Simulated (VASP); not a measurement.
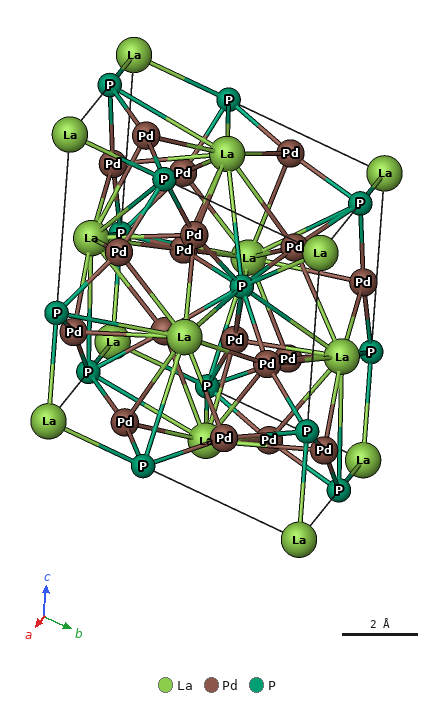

**Figure 1.** The input geometry (ball-and-stick view of the cell of the calculation, seen slightly off an axis). An atom can appear more than once, as a periodic image.

Geometry relaxation, with input and output: LaPd3P (part 1 of 4)

The run: geometry relaxation of LaPd3P (I-43m, 20 atoms in the cell). Method and program: Kohn-Sham DFT of a periodic cell, PBEsol, VASP PAW PBE potentials, recommended, no spin polarisation (VASP 6.6.1).

**INCAR**
```
PREC = Accurate
ENCUT = 600
EDIFF = 1E-7
ISMEAR = 0
SIGMA = 0.03
LREAL = False
LASPH = True
NELM = 80
ALGO = Normal
ISIF = 3
LWAVE = False
LCHARG = False
GGA = PS
IBRION = 2
NSW = 90
EDIFFG = -0.005
KPAR = 4
```

**KPOINTS**
```
regular mesh
0
Gamma
  4 4 4
```

**POSCAR**
```
LaPPd3                                  
1.0
   -4.4861836606      4.4861836606      4.4861836606
    4.4861836606     -4.4861836606      4.4861836606
    4.4861836606      4.4861836606     -4.4861836606
  La              Pd              P             
     4    12     4
Direct
     1.0000000000000000    0.0000000000000000    1.0000000000000000
     1.0000000000000000    0.5000000000000000    0.5000000000000000
     0.5000000000000000    0.0000000000000000    0.5000000000000000
     0.5000000000000000    0.5000000000000000    1.0000000000000000
     0.3183593377771129    0.3183593377771129    0.5413699006306907
     0.6816406622228871    0.2230105628535778    0.0000000000000000
     0.7769894371464223    0.7769894371464223    0.4586300993693094
     0.2230105628535778    0.6816406622228871    0.0000000000000000
     0.5413699006306907    0.3183593377771129    0.3183593377771129
     0.0000000000000000    0.6816406622228871    0.2230105628535778
     0.4586300993693094    0.7769894371464223    0.7769894371464223
     0.0000000000000000    0.2230105628535778    0.6816406622228871
     0.3183593377771129    0.5413699006306907    0.3183593377771129
     0.2230105628535778    0.0000000000000000    0.6816406622228871
     0.7769894371464223    0.4586300993693094    0.7769894371464223
     0.6816406622228871    0.0000000000000000    0.2230105628535778
     0.6223439164355448    0.6223439164355448    0.6223439164355448
     0.3776560835644552    1.0000000000000000    0.0000000000000000
     0.0000000000000000    0.0000000000000000    0.3776560835644552
     0.0000000000000000    0.3776560835644552    0.0000000000000000
```

Hardware: 4 threads of AMD EPYC (Zen 5), 450 GiB of memory available, shared host.

Run as:
```bash
cat potpaw_PBE.64/La/POTCAR potpaw_PBE.64/Pd/POTCAR potpaw_PBE.64/P/POTCAR > POTCAR
mpirun -np 4 vasp_std > vasp.out
```

**OSZICAR**
```
N       E                     dE             d eps       ncg     rms          rms(c)
DAV:   1     0.239252887884E+04    0.23925E+04   -0.76005E+04  1940   0.264E+03
DAV:   2     0.586254648796E+03   -0.18063E+04   -0.16869E+04  1896   0.675E+02
DAV:   3     0.683584199876E+02   -0.51790E+03   -0.47074E+03  1788   0.267E+02
DAV:   4    -0.876124129535E+02   -0.15597E+03   -0.14139E+03  3112   0.115E+02
DAV:   5    -0.133425761569E+03   -0.45813E+02   -0.44253E+02  3184   0.612E+01    0.342E+01
DAV:   6    -0.139884444005E+03   -0.64587E+01   -0.29883E+02  3232   0.680E+01    0.215E+01
DAV:   7    -0.135495680769E+03    0.43888E+01   -0.42263E+01  2944   0.343E+01    0.988E+00
DAV:   8    -0.135153464364E+03    0.34222E+00   -0.13581E+01  3042   0.129E+01    0.565E+00
DAV:   9    -0.135007241125E+03    0.14622E+00   -0.20907E+00  3160   0.659E+00    0.119E+00
DAV:  10    -0.134993825246E+03    0.13416E-01   -0.27073E-01  3416   0.247E+00    0.611E-01
DAV:  11    -0.134992264828E+03    0.15604E-02   -0.26678E-02  3384   0.794E-01    0.289E-01
DAV:  12    -0.134992463855E+03   -0.19903E-03   -0.36057E-03  3448   0.273E-01    0.142E-01
DAV:  13    -0.134992710072E+03   -0.24622E-03   -0.18805E-03  3376   0.206E-01    0.485E-02
DAV:  14    -0.134992725916E+03   -0.15844E-04   -0.41658E-04  3432   0.105E-01    0.315E-02
DAV:  15    -0.134992773412E+03   -0.47496E-04   -0.26082E-04  3504   0.498E-02    0.233E-02
DAV:  16    -0.134992796746E+03   -0.23334E-04   -0.22808E-04  3424   0.467E-02    0.970E-03
DAV:  17    -0.134992800741E+03   -0.39948E-05   -0.30104E-05  3520   0.189E-02    0.454E-03
DAV:  18    -0.134992801878E+03   -0.11371E-05   -0.94210E-06  2968   0.924E-03    0.331E-03
DAV:  19    -0.134992802693E+03   -0.81541E-06   -0.57779E-06  3096   0.741E-03    0.173E-03
DAV:  20    -0.134992802841E+03   -0.14776E-06   -0.13165E-06  1544   0.351E-03    0.669E-04
DAV:  21    -0.134992802980E+03   -0.13915E-06   -0.36277E-07  1432   0.270E-03    0.278E-04
DAV:  22    -0.134992803012E+03   -0.32382E-07   -0.15750E-07  1408   0.172E-03
   1 F= -.13499280E+03 E0= -.13499280E+03  d E =-.134993E+03
       N       E                     dE             d eps       ncg     rms          rms(c)
DAV:   1    -0.134992937716E+03   -0.13474E-03   -0.15407E-02  1992   0.377E-01    0.108E-01
DAV:   2    -0.134992896515E+03    0.41201E-04   -0.31269E-03  2944   0.261E-01    0.558E-02
DAV:   3    -0.134992849913E+03    0.46602E-04   -0.32139E-04  2904   0.957E-02    0.193E-02
DAV:   4    -0.134992843819E+03    0.60945E-05   -0.64514E-05  3024   0.361E-02    0.747E-03
DAV:   5    -0.134992842078E+03    0.17405E-05   -0.61851E-06  3320   0.154E-02    0.529E-03
DAV:   6    -0.134992840223E+03    0.18554E-05   -0.11667E-06  2720   0.397E-03    0.140E-03
DAV:   7    -0.134992840082E+03    0.14052E-06   -0.15989E-07  1432   0.244E-03    0.827E-04
DAV:   8    -0.134992839881E+03    0.20142E-06   -0.12604E-07  1208   0.226E-03    0.294E-04
DAV:   9    -0.134992839844E+03    0.36405E-07   -0.49240E-08  1192   0.206E-03
   2 F= -.13499284E+03 E0= -.13499284E+03  d E =-.368320E-04
       N       E                     dE             d eps       ncg     rms          rms(c)
DAV:   1    -0.134992852888E+03   -0.13007E-04   -0.15532E-03  2000   0.120E-01    0.342E-02
DAV:   2    -0.134992850298E+03    0.25904E-05   -0.31703E-04  2952   0.822E-02    0.178E-02
DAV:   3    -0.134992844644E+03    0.56540E-05   -0.32270E-05  2904   0.301E-02    0.614E-03
DAV:   4    -0.134992843511E+03    0.11330E-05   -0.64725E-06  3016   0.113E-02    0.241E-03
DAV:   5    -0.134992843066E+03    0.44459E-06   -0.40400E-07  1872   0.493E-03    0.159E-03
DAV:   6    -0.134992842501E+03    0.56557E-06   -0.48910E-07  1752   0.291E-03    0.108E-03
DAV:   7    -0.134992842436E+03    0.64147E-07   -0.81667E-08  1192   0.234E-03
   3 F= -.13499284E+03 E0= -.13499284E+03  d E =-.394241E-04
       N       E                     dE             d eps       ncg     rms          rms(c)
DAV:   1    -0.134992843035E+03   -0.53400E-06   -0.55081E-03  1912   0.194E-01    0.307E-02
DAV:   2    -0.134992864157E+03   -0.21122E-04   -0.52328E-04  3032   0.128E-01    0.187E-02
DAV:   3    -0.134992861970E+03    0.21867E-05   -0.50624E-05  2920   0.370E-02    0.750E-03
DAV:   4    -0.134992861744E+03    0.22602E-06   -0.57638E-06  2976   0.108E-02    0.463E-03
DAV:   5    -0.134992862054E+03   -0.31015E-06   -0.44037E-07  1816   0.378E-03    0.223E-03
DAV:   6    -0.134992862472E+03   -0.41804E-06   -0.43071E-07  1760   0.342E-03    0.464E-04
DAV:   7    -0.134992862494E+03   -0.21888E-07   -0.10726E-07  1232   0.286E-03
   4 F= -.13499286E+03 E0= -.13499286E+03  d E =-.200578E-04
```

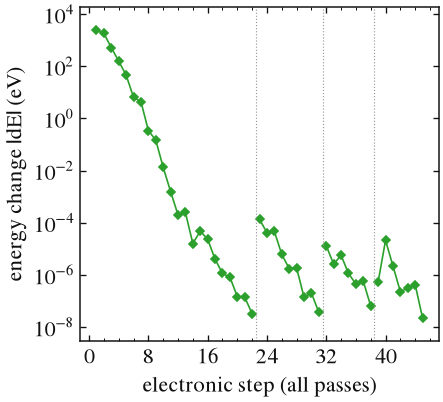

**Figure 2.** Convergence of the self-consistent field: energy change |dE| against the electronic step. Each stretch between dotted lines is the SCF of one geometry step of a relaxation. The 4 ionic steps take 7 to 22 electronic steps each.

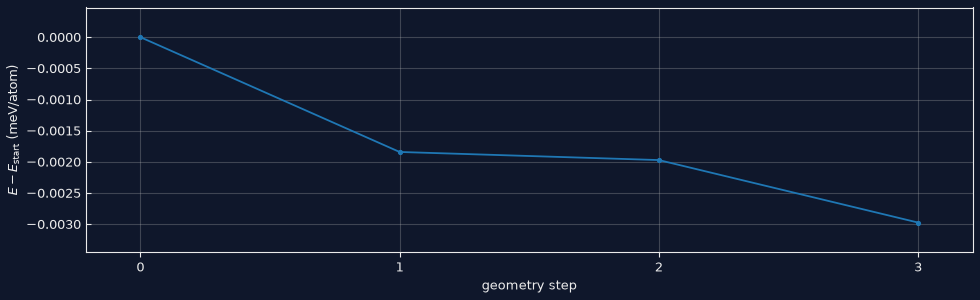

**Figure 3.** Progress of the relaxation, step by step (steps are counted from 0). No atom moves by more than 0.005 Å. The cell stays as it was. The space group stays I-43m (No. 217). The energy falls by next to nothing (0.0 meV per atom) in 3 geometry steps. The largest force component goes from 0.006 to 0.0024 eV/Å.

**Parts of OUTCAR**
```
PREC = Accurate
   ENCUT = 600
   EDIFF = 1E-7
   ISMEAR = 0
   LREAL = False
   LASPH = True
   NELM = 80
   ISIF = 3
   GGA = PS
   IBRION = 2
   NSW = 90
   EDIFFG = -0.005

 ion  position               nearest neighbor table
   1  0.000  0.000  0.000-  17 2.93  18 2.93  19 2.93  20 2.93  13 3.46   5 3.46   9 3.46   7 3.46
                            15 3.46  11 3.46   8 3.46  10 3.46  12 3.46  14 3.46  16 3.46   6 3.46
   2  0.000  0.500  0.500-  10 2.94  12 2.94  11 2.94   9 2.94   7 3.21   8 3.21   5 3.21  13 3.21
                            14 3.21  15 3.21   6 3.21  16 3.21
   3  0.500  0.000  0.500-  14 2.94  16 2.94  15 2.94  13 2.94  11 3.21  12 3.21   5 3.21   6 3.21
                             7 3.21   9 3.21   8 3.21  10 3.21
   4  0.500  0.500  0.000-   5 2.94   6 2.94   7 2.94   8 2.94  10 3.21  11 3.21  15 3.21  16 3.21
                            14 3.21  12 3.21   9 3.21  13 3.21
   5  0.318  0.318  0.541-  19 2.36  17 2.42   9 2.83  13 2.83   4 2.94  14 3.00  15 3.00  12 3.00
                            11 3.00   3 3.21   2 3.21   1 3.46
   6  0.682  0.223  0.000-  20 2.36  18 2.42  11 2.83  16 2.83   4 2.94  14 3.00   9 3.00  10 3.00
                            15 3.00   2 3.21   3 3.21   1 3.46
   7  0.777  0.777  0.459-  17 2.36  19 2.42  12 2.83  14 2.83   4 2.94  13 3.00   9 3.00  10 3.00
                            16 3.00   3 3.21   2 3.21   1 3.46
   8  0.223  0.682  0.000-  18 2.36  20 2.42  15 2.83  10 2.83   4 2.94  12 3.00  16 3.00  13 3.00
                            11 3.00   3 3.21   2 3.21   1 3.46
   9  0.541  0.318  0.318-  18 2.36  17 2.42   5 2.83  13 2.83   2 2.94   7 3.00  16 3.00  15 3.00
                             6 3.00   3 3.21   4 3.21   1 3.46
  10  0.000  0.682  0.223-  19 2.36  20 2.42   8 2.83  15 2.83   2 2.94  13 3.00   6 3.00   7 3.00
                            14 3.00   3 3.21   4 3.21   1 3.46
  11  0.459  0.777  0.777-  17 2.36  18 2.42   6 2.83  16 2.83   2 2.94  14 3.00   5 3.00   8 3.00
                            13 3.00   3 3.21   4 3.21   1 3.46
  12  0.000  0.223  0.682-  20 2.36  19 2.42   7 2.83  14 2.83   2 2.94   8 3.00  16 3.00   5 3.00
                            15 3.00   4 3.21   3 3.21   1 3.46
  13  0.318  0.541  0.318-  20 2.36  17 2.42   5 2.83   9 2.83   3 2.94   7 3.00  10 3.00   8 3.00
                            11 3.00   2 3.21   4 3.21   1 3.46
  14  0.223  0.000  0.682-  18 2.36  19 2.42   7 2.83  12 2.83   3 2.94   6 3.00   5 3.00  10 3.00
                            11 3.00   4 3.21   2 3.21   1 3.46
  15  0.777  0.459  0.777-  17 2.36  20 2.42   8 2.83  10 2.83   3 2.94   6 3.00  12 3.00   5 3.00
                             9 3.00   2 3.21   4 3.21   1 3.46
  16  0.682  0.000  0.223-  19 2.36  18 2.42   6 2.83  11 2.83   3 2.94   9 3.00  12 3.00   7 3.00
                             8 3.00   2 3.21   4 3.21   1 3.46
  17  0.622  0.622  0.622-   7 2.36  11 2.36  15 2.36   5 2.42  13 2.42   9 2.42   1 2.93
  18  0.378  0.000  0.000-   8 2.36   9 2.36  14 2.36  11 2.42   6 2.42  16 2.42   1 2.93
  19  0.000  0.000  0.378-   5 2.36  10 2.36  16 2.36  12 2.42  14 2.42   7 2.42   1 2.93
  20  0.000  0.378  0.000-   6 2.36  12 2.36  13 2.36   8 2.42  10 2.42  15 2.42   1 2.93

  LATTYP: Found a body centered cubic cell.
 ALAT       =     8.9723673212

  Lattice vectors:

 A1 = (  -4.4861836606,   4.4861836606,   4.4861836606)
 A2 = (   4.4861836606,  -4.4861836606,   4.4861836606)
 A3 = (   4.4861836606,   4.4861836606,  -4.4861836606)

Analysis of symmetry for initial positions (statically):
=====================================================================
 Subroutine PRICEL returns:
 Original cell was already a primitive cell.

 Routine SETGRP: Setting up the symmetry group for a
 body centered cubic supercell.

 Subroutine GETGRP returns: Found 24 space group operations
 (whereof 24 operations were pure point group operations)
 out of a pool of 48 trial point group operations.

The static configuration has the point symmetry T_d .

Analysis of symmetry for dynamics (positions and initial velocities):
=====================================================================
 Subroutine PRICEL returns:
 Original cell was already a primitive cell.

 Routine SETGRP: Setting up the symmetry group for a
 body centered cubic supercell.

 Subroutine GETGRP returns: Found 24 space group operations
 (whereof 24 operations were pure point group operations)
 out of a pool of 48 trial point group operations.

The dynamic configuration has the point symmetry T_d .

 Subroutine INISYM returns: Found 24 space group operations
 (whereof 24 operations are pure point group operations),
 and found     1 'primitive' translations

----------------------------------------------------------------------------------------

                                     Primitive cell

  volume of cell :     361.1529

  direct lattice vectors                    reciprocal lattice vectors
    -4.486183661  4.486183661  4.486183661     0.000000000  0.111453306  0.111453306
     4.486183661 -4.486183661  4.486183661     0.111453306  0.000000000  0.111453306
     4.486183661  4.486183661 -4.486183661     0.111453306  0.111453306  0.000000000

  length of vectors
     7.770298032  7.770298032  7.770298032     0.157618777  0.157618777  0.157618777

  position of ions in fractional coordinates (direct lattice)
     0.000000000  0.000000000  0.000000000
     0.000000000  0.500000000  0.500000000
     0.500000000  0.000000000  0.500000000
     0.500000000  0.500000000  0.000000000
     0.318359338  0.318359338  0.541369901
     0.681640662  0.223010563  0.000000000
     0.776989437  0.776989437  0.458630099
     0.223010563  0.681640662  0.000000000
     0.541369901  0.318359338  0.318359338
     0.000000000  0.681640662  0.223010563
     0.458630099  0.776989437  0.776989437
     0.000000000  0.223010563  0.681640662
     0.318359338  0.541369901  0.318359338
     0.223010563  0.000000000  0.681640662
     0.776989437  0.458630099  0.776989437
     0.681640662  0.000000000  0.223010563
     0.622343916  0.622343916  0.622343916
     0.377656084  0.000000000  0.000000000
     0.000000000  0.000000000  0.377656084
     0.000000000  0.377656084  0.000000000

  ion indices of the primitive-cell ions
   primitive index   ion index
                 1           1
                 2           2
                 3           3
                 4           4
                 5           5
                 6           6
                 7           7
                 8           8
                 9           9
                10          10
                11          11
                12          12
                13          13
                14          14
                15          15
                16          16
                17          17
                18          18
                19          19
                20          20

----------------------------------------------------------------------------------------

 KPOINTS: regular mesh

Automatic generation of k-mesh.
 Grid dimensions read from file:
 generate k-points for:    4    4    4

 Generating k-lattice:

  Cartesian coordinates                     Fractional coordinates (reciprocal lattice)
     0.000000000  0.027863326  0.027863326     0.250000000  0.000000000  0.000000000
     0.027863326  0.000000000  0.027863326     0.000000000  0.250000000  0.000000000
     0.027863326  0.027863326  0.000000000     0.000000000  0.000000000  0.250000000

  Length of vectors
     0.039404694  0.039404694  0.039404694

  Shift w.r.t. Gamma in fractional coordinates (k-lattice)
     0.000000000  0.000000000  0.000000000

 Subroutine IBZKPT returns following result:
 ===========================================

 Found      8 irreducible k-points:

 Following reciprocal coordinates:
            Coordinates               Weight
  0.000000  0.000000  0.000000      1.000000
  0.250000  0.000000  0.000000     12.000000
  0.500000  0.000000  0.000000      6.000000
  0.250000  0.250000  0.000000     24.000000
  0.250000  0.250000  0.250000      2.000000
 -0.250000  0.250000  0.250000      6.000000
  0.500000  0.500000  0.250000     12.000000
  0.500000  0.500000  0.500000      1.000000
```

Time and hardware: the PBEsol cell relaxation behind this (20 atoms in its input) needed 7.9 min on 4 MPI ranks of AMD EPYC 9R45 (Zen 5). The machine was shared with other jobs, which can slow a run.
